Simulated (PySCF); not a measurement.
## Electronic structure of C$_{6}$H$_{7}$NSi (SMILES C#C[SiH2]CC(=C)C#N) in real space

The calculation's input:

```
{"job": {"kind": "uv", "xc": "B3LYP", "basis": "def2-SVPD", "nstates": 8, "ntriplets": 3}, "charge": 0, "multiplicity": 1}
C     -2.654875    -1.283191     0.416642
C     -2.007330    -0.270718     0.456889
Si    -0.988042     1.271423     0.510643
C      0.429610     1.006506    -0.758413
C      1.243917    -0.188335    -0.394483
C      1.099724    -1.400509    -0.930328
C      2.202518     0.018282     0.627019
N      2.977589     0.212989     1.449561
H     -3.225251    -2.167201     0.385081
H     -0.431270     1.447961     1.852654
H     -1.795099     2.415172     0.075019
H      0.010189     0.869353    -1.755380
H      1.061650     1.895461    -0.776890
H      1.696967    -2.237238    -0.610500
H      0.375288    -1.581967    -1.706149
```

Command:

```sh
OMP_NUM_THREADS=1 python probes_run.py task.json out
```

Geometry: GFN2-xTB.

Level of theory: PySCF, B3LYP/def2-SVPD, SCF density, gas phase.

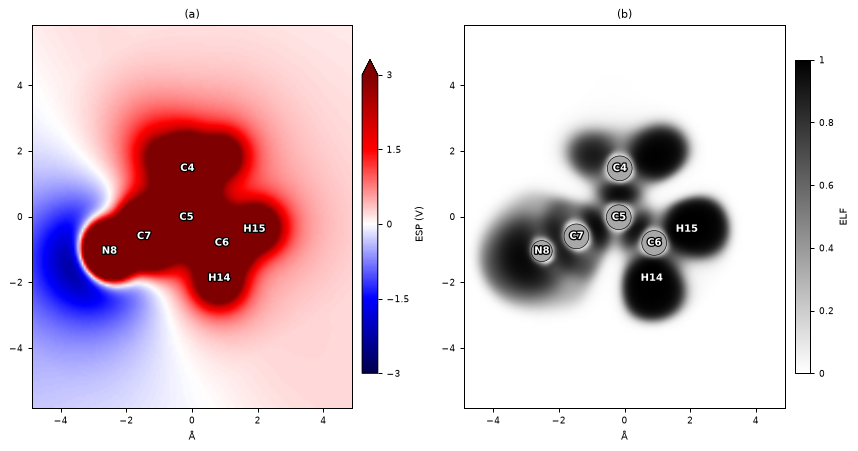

Figure 1. (a) electrostatic potential; (b) ELF on the plane of atoms C5, C6 and H14. Grey discs cover the atomic cores in the ELF map.

### Describe what can be read from this map.

- The section cuts through C, N and H sites.
- C–N (1.15 Å): the ELF peaks at about 0.85 between the atoms: a short, multiple covalent bond.
- C–H (1.08 Å): the ELF climbs to about 1 towards the hydrogen, as it does in any bond to H; a covalent bond by its length.
- C–C (1.33 Å): the ELF peaks at about 0.95 between the atoms (a multiple bond).
- The ELF also peaks beside N8, away from the bonds: lone-pair regions.
- In this plane, outside the dense part of the molecule, the potential is most negative (−2.2 V) near N8.

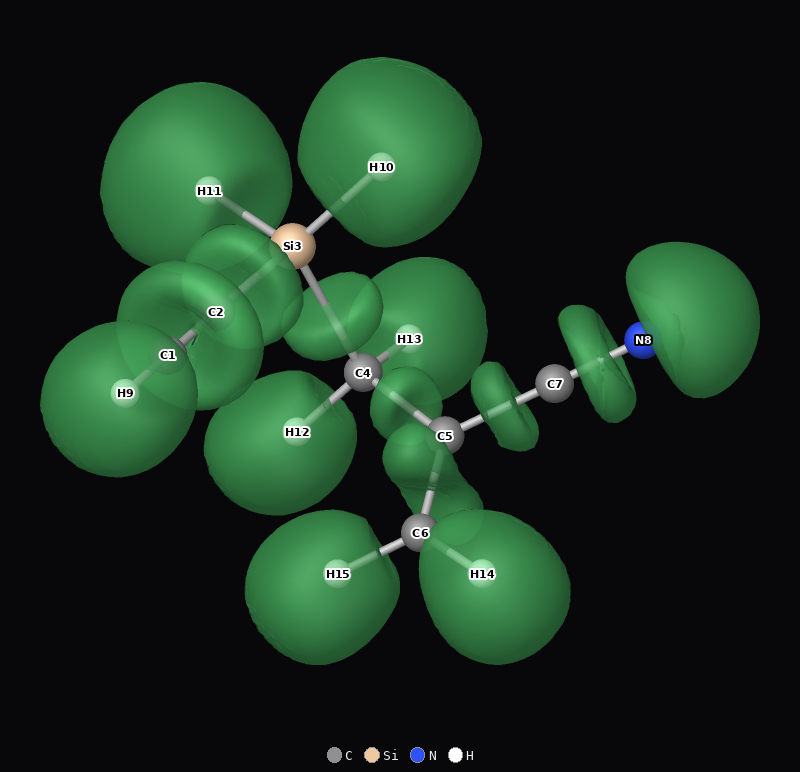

Figure 2. Isosurface of the electron localisation function at 0.8 (green), seen at an oblique angle. Only the valence region is drawn (cores and ρ < 0.01 e/Å³ removed).

### Describe the localisation domains.

At this value the surface marks out four regions between bonded C–C atoms (shared pairs), one region between bonded C–N atoms (shared pairs), two regions between bonded C–Si atoms (shared pairs), seven regions around hydrogen nuclei and one lobe on N, pointing away from the bonds (lone pairs).


 C–C (1.20 Å): the ELF peaks at about 0.85 between the atoms: a short, multiple covalent bond.

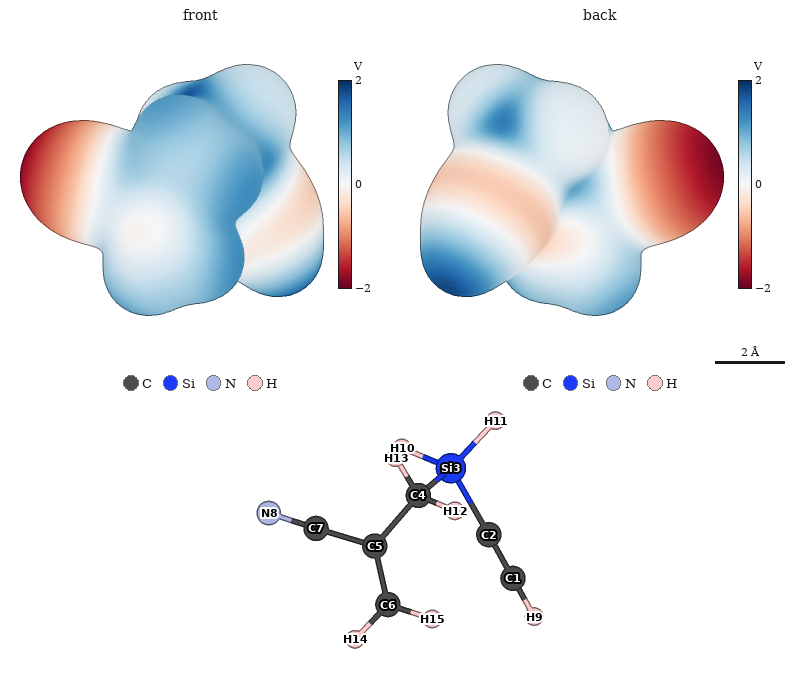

Figure 3. The electrostatic potential painted on the density surface at 0.002 e/bohr³, seen from the front and from behind; red is negative and blue positive. The bare structure is drawn below in the same view.

### Where is the surface potential most negative and most positive?

The most negative region (about −1.9 V) lies over N8, the most positive (about +1.7 V) over Si3 and H9. N8 is a likely acceptor of a hydrogen bond.

The TDDFT B3LYP/def2-SVPD run behind this (15 atoms in its input) took 49 s of wall time on one thread of Arm Neoverse V2, with a peak memory of 0.86 GiB. The host was shared with other jobs, which can slow a run.
